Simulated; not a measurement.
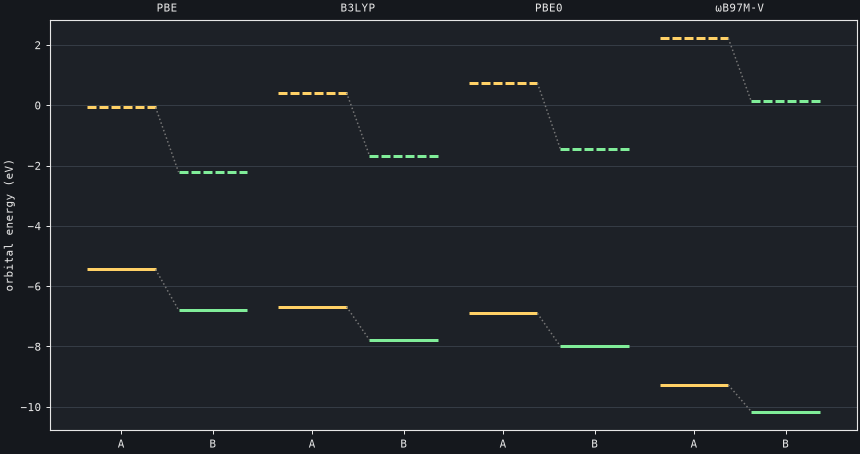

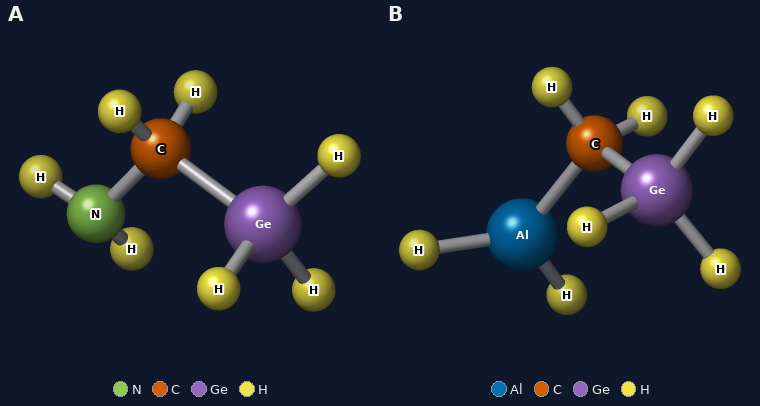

One change: A, CH₇GeN (SMILES N[CH2][GeH3]), becomes B, CH₇AlGe (SMILES [AlH2][CH2][GeH3]). NH₂ on C is replaced by AlH₂. HOMO (solid) and LUMO (dashed) computed in def2-TZVPP at PBE0-D4/def2-TZVP geometries, both minima by their frequencies, gas phase. Empty levels above zero depend strongly on the basis.

Question: What does the change do to HOMO and LUMO?

Answer: PBE: the HOMO falls by 1.34 eV, the LUMO falls by 2.14 eV, and the separation goes from 5.37 to 4.57 eV. B3LYP: the HOMO falls by 1.10 eV, the LUMO falls by 2.08 eV, and the separation goes from 7.09 to 6.11 eV. PBE0: the HOMO falls by 1.09 eV, the LUMO falls by 2.18 eV, and the separation goes from 7.63 to 6.54 eV. ωB97M-V: the HOMO falls by 0.88 eV, the LUMO falls by 2.09 eV, and the separation goes from 11.49 to 10.28 eV.

Question: Do the functionals agree on the effect?

Answer: They agree on the direction for both levels; the HOMO shift lies between −1.34 and −0.88 eV and the LUMO shift between −2.18 and −2.08 eV, while the separations themselves differ by up to 6.1 eV between functionals.
